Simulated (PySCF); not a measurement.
**What a change does: excited-state calculation on CH$_{9}$NOSi$_{2}$**

System: CH$_{9}$NOSi$_{2}$.
Method of the first run: TDDFT PBE0/def2-SVPD, vertical, gas phase, core orbitals frozen in the response (PySCF 2.14.0).

The geometry comes from this level: PBE0-D3(BJ)/def2-SVP. Text and figures count atoms from 1; the logs count them from 0 in places.

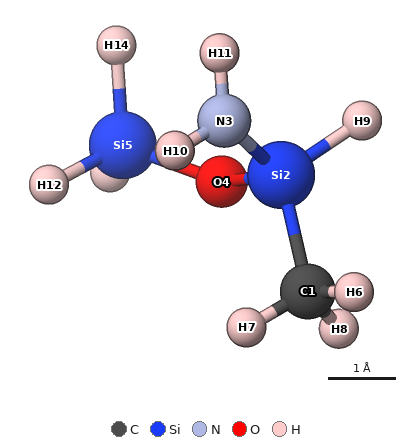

The structure as given in the input (ball-and-stick view, seen at a tilt; atoms are numbered from 1 in the order of the input). Bond lengths as drawn: C–H 1.10 Å, C–Si 1.86 Å, H–N 1.01 Å, H–Si 1.49 to 1.50 Å, N–Si 1.72 Å and O–Si 1.65 to 1.68 Å.

### Input, the first run
```
{"job": {"kind": "uv", "xc": "PBE0", "basis": "def2-SVPD", "ip": true}, "charge": 0, "multiplicity": 1}
C     -1.916108    -1.005650     0.203699
Si    -0.574131     0.007642     1.003191
N     -0.658121     1.634834     0.446521
O      0.888243    -0.726231     0.634703
Si     2.299365    -0.248225    -0.084807
H     -2.913624    -0.654367     0.507638
H     -1.846766    -0.941524    -0.894114
H     -1.816970    -2.065921     0.481340
H     -0.672565     0.045586     2.489334
H     -0.822427     1.867676    -0.525522
H     -0.213388     2.396594     0.943843
H      2.068478     0.173317    -1.502612
H      3.247165    -1.398478    -0.075467
H      2.923956     0.899836     0.644600
```

The first line tells a small driver script what to run in PySCF; the rest is the geometry in Å.

Launched with:
```bash
OMP_NUM_THREADS=1 python <driver script> task.json out
```

Hardware: 1 CPU thread, shared host.

### Output (the first run)
```
coarse grid: 12064 points
cycle   1  E = -751.6371812889  dE =  1.853e-01  |g| = 8.026e-01  |ddm| = 4.549e+00
cycle   2  E = -751.4165572569  dE =  2.206e-01  |g| = 1.311e+00  |ddm| = 2.435e+00
cycle   3  E = -751.7625982642  dE = -3.460e-01  |g| = 1.446e-01  |ddm| = 1.530e+00
cycle   4  E = -751.7666187966  dE = -4.021e-03  |g| = 5.261e-02  |ddm| = 2.634e-01
cycle   5  E = -751.7672132365  dE = -5.944e-04  |g| = 1.204e-02  |ddm| = 7.833e-02
cycle   6  E = -751.7672468023  dE = -3.357e-05  |g| = 2.763e-03  |ddm| = 1.676e-02
cycle   7  E = -751.7672487362  dE = -1.934e-06  |g| = 4.896e-04  |ddm| = 4.412e-03
final grid: 105608 points
cycle   8  E = -751.8620833861  dE = -1.028e-05  |g| = 9.032e-03  |ddm| = 6.301e-02
cycle   9  E = -751.8620596339  dE =  2.375e-05  |g| = 1.409e-02  |ddm| = 2.603e-02
cycle  10  E = -751.8621005660  dE = -4.093e-05  |g| = 1.260e-03  |ddm| = 1.640e-02
cycle  11  E = -751.8621009244  dE = -3.584e-07  |g| = 8.816e-05  |ddm| = 1.419e-03
cycle  12  E = -751.8621009256  dE = -1.254e-09  |g| = 6.559e-05  |ddm| = 3.544e-04
cycle  13  E = -751.8621009266  dE = -9.343e-10  |g| = 1.503e-05  |ddm| = 9.211e-05
converged SCF energy = -751.8621009266

Static polarisability (au): isotropic 76.549, principal 70.510 74.746 84.391

Singlet excitations
state   eV       nm        f      main configurations
  1   6.6372    186.8   0.06514   H->L 0.86, H->L+1 0.09
  2   7.1632    173.1   0.00077   H-1->L 0.88
  3   7.2558    170.9   0.01609   H->L+1 0.78, H->L 0.11
  4   7.6664    161.7   0.00212   H->L+2 0.91
  5   7.7135    160.7   0.02241   H-1->L+1 0.86, H-1->L 0.09
  6   7.8391    158.2   0.02893   H-2->L 0.72, H-2->L+1 0.10
  7   7.9331    156.3   0.00350   H->L+3 0.73
  8   8.0703    153.6   0.00230   H->L+5 0.46, H->L+4 0.21, H->L+6 0.13
  9   8.2147    150.9   0.11361   H-1->L+2 0.90
 10   8.2932    149.5   0.00540   H->L+4 0.57, H->L+6 0.21

Triplet excitations (Tamm-Dancoff, eV): 6.2652 6.8694 6.9436 7.4182
Vertical ionisation energy (delta-SCF) = 9.7915 eV
```

For the second run the input was changed thus:
```diff
-"basis": "def2-SVPD"
-"ip": true
+"basis": "6-31G*"
```

Predict how the results change.

The total energy of the second run is 153.2 kcal/mol lower, which measures the change of settings and not a stability. The HOMO goes from −7.68 to −7.32 eV. The LUMO goes from 0.21 to 0.86 eV. The dipole moment goes from 1.48 to 1.71 D. The lowest excitation goes from 6.64 to 7.13 eV. The strongest computed line goes from 8.21 to 9.11 eV (the strongest in each run, whichever transition that is). Diffuse functions give room to the loosely bound empty orbitals, which lowers the LUMO. The number of SCF iterations is the same. The basis functions go from 183 to 96.

### Output (the second run)
```
coarse grid: 12064 points
cycle   1  E = -752.0292708535  dE =  2.302e-01  |g| = 8.230e-01  |ddm| = 3.168e+00
cycle   2  E = -751.8245018811  dE =  2.048e-01  |g| = 1.295e+00  |ddm| = 1.648e+00
cycle   3  E = -752.1616280163  dE = -3.371e-01  |g| = 1.483e-01  |ddm| = 1.135e+00
cycle   4  E = -752.1659212146  dE = -4.293e-03  |g| = 4.874e-02  |ddm| = 1.463e-01
cycle   5  E = -752.1664353994  dE = -5.142e-04  |g| = 1.070e-02  |ddm| = 4.406e-02
cycle   6  E = -752.1664617544  dE = -2.635e-05  |g| = 2.486e-03  |ddm| = 1.053e-02
cycle   7  E = -752.1664633455  dE = -1.591e-06  |g| = 2.978e-04  |ddm| = 2.473e-03
final grid: 105608 points
cycle   8  E = -752.1062828930  dE = -6.581e-06  |g| = 8.588e-03  |ddm| = 1.332e-02
cycle   9  E = -752.1062646559  dE =  1.824e-05  |g| = 1.275e-02  |ddm| = 1.591e-02
cycle  10  E = -752.1062991862  dE = -3.453e-05  |g| = 1.233e-03  |ddm| = 9.659e-03
cycle  11  E = -752.1062995149  dE = -3.286e-07  |g| = 6.759e-05  |ddm| = 9.446e-04
cycle  12  E = -752.1062995153  dE = -4.752e-10  |g| = 6.453e-05  |ddm| = 1.208e-04
cycle  13  E = -752.1062995162  dE = -8.990e-10  |g| = 1.081e-05  |ddm| = 5.490e-05
converged SCF energy = -752.1062995162

Static polarisability (au): isotropic 60.180, principal 55.767 58.551 66.222

Singlet excitations
state   eV       nm        f      main configurations
  1   7.1261    174.0   0.06834   H->L 0.90
  2   7.4107    167.3   0.00553   H-1->L 0.95
  3   7.6407    162.3   0.02456   H->L+1 0.88
  4   8.1447    152.2   0.01496   H-2->L 0.92
  5   8.4091    147.4   0.01329   H->L+2 0.97
  6   8.5779    144.5   0.00439   H-1->L+1 0.96
  7   8.8249    140.5   0.00102   H-3->L 0.84
  8   8.8985    139.3   0.00136   H->L+3 0.55, H->L+6 0.23, H->L+4 0.13
  9   9.0702    136.7   0.01672   H->L+4 0.59, H->L+3 0.20, H-1->L+2 0.15
 10   9.1088    136.1   0.08230   H-1->L+2 0.69

Triplet excitations (Tamm-Dancoff, eV): 6.6338 7.0864 7.1338 7.7238
```

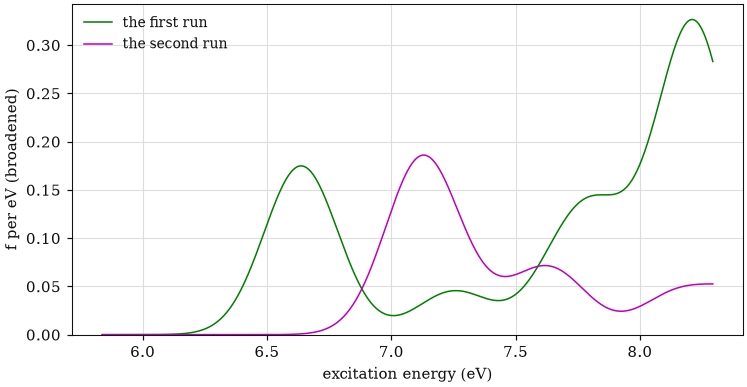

Absorption of the two runs from their computed states, each broadened by a Gaussian of 0.35 eV full width; the range ends where the shorter list of states ends.

### The two runs side by side

```tsv
quantity	the first run	the second run
outcome	converged	converged
total energy (hartree)	−751.862101	−752.106300
HOMO (eV)	−7.68	−7.32
LUMO (eV)	0.21	0.86
dipole moment (D)	1.48	1.71
lowest excitation (eV)	6.64	7.13
SCF iterations	13	13
strongest computed line (eV)	8.21	9.11
basis functions	183	96
wall time (shared host)	87 s	11 s
```

Hardware for the timed runs behind this: one thread of Arm Neoverse V2. The machines were shared with other jobs.
